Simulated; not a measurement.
# Single-point calculation of Re

Re (2 atoms in the cell), computed with DFT, PBE, all-electron PAW with datasets made for the crystal, scalar-relativistic, no spin polarisation.

It belongs to a series of runs on one base structure; here: volume scaled by 0.75, crystal datasets. Figures and captions count atoms from 1; the log counts them from 0 in places.

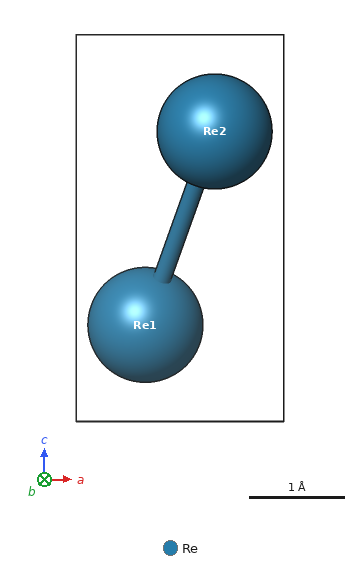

Figure 1. The structure as given in the input (ball-and-stick view of the cell of the calculation, along the b axis; atoms are numbered from 1 in the order of the input). An atom can appear more than once, as a periodic image. Near neighbours in the periodic cell (some may lie outside the picture): Re has 12 Re at 2.50 to 2.52 Å.

Input:
```yaml
crystal:
  lattice:
    - [2.5225032543, 0.0, 0.0]
    - [-1.2612516272, 2.1845518993, 0.0]
    - [0.0, 0.0, 4.0706868892]
  atoms:
    - { symbol: Re, position: [0.3333333333, 0.6666666667, 0.25] }
    - { symbol: Re, position: [0.6666666667, 0.3333333333, 0.75] }
kpoints:
  mp_grid: { grid: [16, 16, 9] }
scf:
  occupations: { method: fermi_dirac, width: 0.08 }
hamiltonian:
  xc: pbe
  pseudopotentials: { kind: all_electron, datasets: crystal }
output:
  forces: true
  stress: true
  eigenvalues: true
```

Hardware: 1 thread of Arm Neoverse V1, 112 GiB of memory available, shared host.

Launch command:
```bash
dft run input.yaml --threads 1 --pin off --max-ram 2048MiB --backend cpu --events-out ev --progress --plain --runs-dir out
```

Output:
```
hamiltonian.pseudopotentials.datasets: crystal makes datasets for this crystal and solves the spheres of its atoms anew in each pass: cutoff 340.0 eV, the density's 1360.0 eV; recipe 8f396f8b3094.33, for an error of 0.50 meV an atom under PBE, 1.0 meV for the cell; an energy difference from a run of another recipe may be off by several times the error for the cell, under r2SCAN by more, where some 0.1 meV an atom stays at smaller errors; Re in spheres of 1.249 Å, 15 of its electrons in bands, 14 on its site; only band paths and densities of states list, in semicore columns, the levels of the semicore shells that are solved separately: 4f of Re
band count auto-derived: 21 (N_el = 30.0; filled up to band 15; 19 by the electrons, moments and atoms)
Engine: dft, aarch64-unknown-linux-gnu
Pseudopotentials: kind: all_electron
Pseudopotential: Re, paw, valence charge 29, recommended cutoff 340 eV (normal), crystal/all_electron/pbe/scalar/gaussian/Re, Koelling and Harmon's equation, gaussian nucleus
Functional definition: PBE
  parameter kappa = 0.804
  parameter beta = 0.06672455060314922
  exchange = pbe_x(kappa = kappa, mu = beta*pi^2/3)
  correlation = pbe_c(beta = beta)
Crystal: 2 atoms, lattice volume = 22.432 Å³
Basis set: ecut = 340 eV, 313 PW (Γ), exchange–correlation on 32×32×50 points (8 copies of the dense FFT grid, shifted against one another)
Bands: 21, of which v1, the nominal top of the filled ones, is band 15 counted from 1 (14 counted from 0)
Symmetry: 24 space group operations
Space group: P63/mmc (ITA 194), of the structure as read, at distance tolerance 2.8e-5 Å
k-points: 150 of 2304
Non-local potential: Re, projectors of the file, l = 0: 2, l = 1: 2, l = 2: 2
PAW form: soft (Blöchl's): semilocal exchange-correlation on the pseudo side does not see the compensation charge
PAW one-centre angular grid: Re, 590 points (default); XC on its mesh's 1789 points in the sphere
Initial density: superposition of atomic densities (neutral atoms: chi_scale 0, normalization atom)
Initial wavefunctions: pseudopotential atomic-orbital guess
Functional: x = pbe(κ = 0.804, μ = 0.2195149727645171), c = pbe(β = 0.06672455060314922)
iter 1 solved again at ethr=6.04e-3 eV; its pass at ethr=1.00e-1 eV (dr2=1.81e0 eV) is discarded
SCF iter   1: F=—  HF=-908303.102466 eV  |F-HF|=—  |Δ(HF+E_count)|=         —  Δρ=1.02e-1  dr2=1.88e0  ethr=6.04e-3  ⟨swp⟩=2.9  Hψ=16158  notcnv=0
preconditioner: auto → none  [metal: Δε(μ)=0.022 eV  Ē_g=11.241 eV  σ=0.080 eV  W_gap=0.07  n_scr=2 (ndim 8)  ℏωp=29.3 eV  f_vac=0.000  D(μ)=1.16/eV (n_scr^D=8)  sad-step TF]
SCF iter   2: F=—  HF=-908302.652234 eV  |F-HF|=—  |Δ(HF+E_count)|=   4.50e-1  Δρ=6.23e-2  dr2=6.82e-1  ethr=6.04e-3  ⟨swp⟩=2.0  Hψ=6300  notcnv=0
iter 3 solved again at ethr=6.83e-5 eV; its pass at ethr=2.27e-3 eV (dr2=2.05e-2 eV) is discarded
SCF iter   3: F=—  HF=-908302.411573 eV  |F-HF|=—  |Δ(HF+E_count)|=   2.41e-1  Δρ=1.17e-2  dr2=2.08e-2  ethr=6.83e-5  ⟨swp⟩=2.0  Hψ=15406  notcnv=0
SCF iter   4: F=—  HF=-908302.419100 eV  |F-HF|=—  |Δ(HF+E_count)|=   7.53e-3  Δρ=9.34e-4  dr2=7.47e-5  ethr=6.83e-5  ⟨swp⟩=2.2  Hψ=5825  notcnv=0
SCF iter   5: F=—  HF=-908302.420494 eV  |F-HF|=—  |Δ(HF+E_count)|=   1.39e-3  Δρ=6.70e-4  dr2=6.06e-5  ethr=2.49e-7  ⟨swp⟩=3.0  Hψ=7790  notcnv=0
SCF iter   6: F=—  HF=-908302.420438 eV  |F-HF|=—  |Δ(HF+E_count)|=   5.55e-5  Δρ=1.75e-4  dr2=4.64e-6  ethr=2.02e-7  ⟨swp⟩=3.0  Hψ=9145  notcnv=0  defer=1
SCF iter   7: F=—  HF=-908302.420430 eV  |F-HF|=—  |Δ(HF+E_count)|=   8.77e-6  Δρ=2.78e-5  dr2=4.76e-8  ethr=1.55e-8  ⟨swp⟩=3.0  Hψ=7424  notcnv=0
SCF iter   8: F=-908302.420430 eV  HF=-908302.420430 eV  |F-HF|=5.94e-9  |Δ(HF+E_count)|=   1.34e-7  Δρ=3.09e-6  dr2=9.79e-10  ethr=1.59e-10  ⟨swp⟩=3.0  Hψ=7782  notcnv=0
SCF 1 converged in 8 iterations: F = -908302.420439 eV  dr2 = 9.79e-10
  Residual-converged pass: ⟨swp⟩=2.0  Hψ=3590  notcnv=0  max |occ|·‖R‖ = 5.3e-6 eV (tolerance 5.3e-6 eV)  dr2=9.81e-10  dr2_onsite=6.52e-9  max |Δocc| = 3.2e-10
  greatest PAW one-centre occupation: 0.999 electrons in one spin orbital (limit 2), on the Re atom at site 1 (counted from 0), in its partial waves of l = 0
```

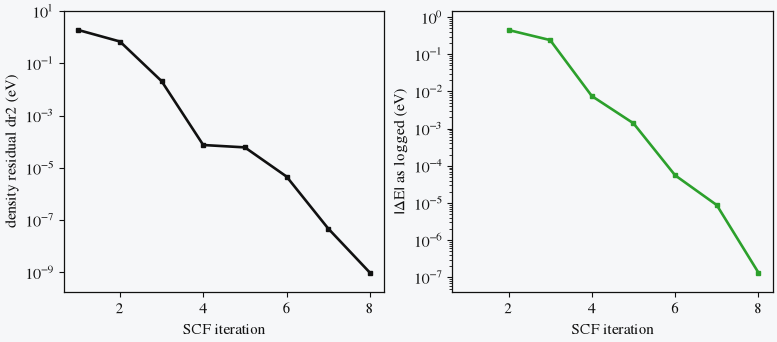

Figure 2. Convergence of the self-consistent field: density residual dr2 and size of the energy change against the SCF iteration. The residual falls at every step.

```
SCF converged after 8 iterations
Free energy (F): -908302.420439 eV
Harris-Foulkes:  -908302.420439 eV  (|F-HF|=5.94e-9)
Internal energy: -908302.393225 eV  (E = F + TS)
E sigma→0 (E₀):  -908302.406832 eV
Entropy (-TS):   -0.027214 eV (-13.607 meV/atom)
Past the cutoff: the bands carry plane waves up to 1.75 times it, of which those up to 1.5 times it add -0.000346 eV an atom, each by itself; the spheres take 0.000190 eV an atom off the energy for waves past 1.75 times it
By the cutoff:   a pressure is off by up to 0.008 GPa (1.2 times the spheres' own share and the shells' term, over an atom's volume, and 0.004 GPa: a bound that held against runs at twice the plane waves)
Past the cutoffs: a stress includes 0.0058 GPa for waves and charges beyond them, in addition to the slope of what the spheres take
In the spheres:  the bands' charges fall short by 8.9e-7 e at most (sound up to 1e-3), those of shells solved beside the bands by 2.2e-6 e (sound up to 5e-4)
Fermi energy:    41.549463 eV
--- Per-component energies (eV) ---
  E_band       = 366.914184
  E_kinetic    = 698.000572
  E_local      = -7291.666739  (includes V_loc(G=0)·N_el)
  E_nonlocal   = 163.610614
  E_hartree    = 4161.865458
  E_xc         = -275.433363
  E_vxc        = -344.360717  (∫ρ·V_xc dr)
  E_paw        = -927257.827168  (= ΣΔE_a)
  E_vpaw       = -38306.297945  (= ΣTr[D̂ρ^β])
  E_ewald      = -15624.836385
  E_smearing   = -0.027214  (= −TS)
  E_closure    = 37123.893786  (closes the sum)
  Σ components = -908302.420439   (vs F -908302.420439, Δ=0.00e0)
  The terms above E_closure are by the made datasets' own strengths, without shells solved beside the bands.
--- Forces (eV/Å), atoms counted from 1 ---
  atom   1  Re     0.00000000    -0.00000000     0.00000000
  atom   2  Re    -0.00000000     0.00000000    -0.00000000
  max |Σ_I F_I| component: 0.00e0 eV/Å
--- Stress (GPa, compression-positive) ---
      193.885373      -0.000000       0.000000
       -0.000000     193.885373      -0.000000
        0.000000      -0.000000     193.868833
  P = ⅓ Tr σ = 193.8799 GPa (1938.799 kbar)
  It holds what live shells' own plane waves past their cutoff add
--- Band table (eV; the first three rows and the last of 150) ---
  k-point 0: bands = ["-38.3424", "-37.9423", "-1.8777", "0.6437", "0.6437", "1.0490", "1.0490", "1.1004", "29.9849", "32.6927", "38.9888", "38.9888", "39.0506", "40.2647", "40.2647", "41.5907", "41.5907", "43.2842", "46.1602"]
  k-point 1: bands = ["-38.3306", "-37.9547", "-1.7978", "0.6556", "0.6556", "0.9978", "1.0364", "1.0364", "30.1969", "32.7510", "38.8866", "38.8866", "38.9269", "40.1216", "40.1216", "41.8976", "41.8976", "42.7441", "46.2263"]
  k-point 2: bands = ["-38.2967", "-37.9903", "-1.5652", "0.6901", "0.6901", "0.7080", "1.0005", "1.0005", "30.7920", "32.8988", "38.6130", "38.7145", "38.7145", "39.7655", "39.7655", "41.4479", "42.6633", "42.6633", "46.3000"]
  k-point 149: bands = ["-37.8741", "-37.8687", "-1.3036", "-1.2923", "-0.7144", "-0.5620", "0.5427", "0.5748", "34.9930", "35.0265", "36.1916", "36.6879", "38.8654", "39.0314", "41.1980", "41.6597", "46.1671", "46.4335", "53.7548"]
```

Summary:

```tsv
quantity	value
outcome	converged
space group (tolerance 0.01 Å)	P6₃/mmc (194)
electrons in bands (core shells apart)	30
free energy	−908302.4204 eV
Fermi energy	41.549 eV
pressure	193.88 GPa
largest force (length of the vector)	under 0.001 eV/Å
wall time	50 s
peak memory	0.97 GiB
```

Notes:

Spin–orbit coupling is left out, which matters for Re. The cell is under a pressure of 194 GPa at this level, so it is not at its equilibrium volume.
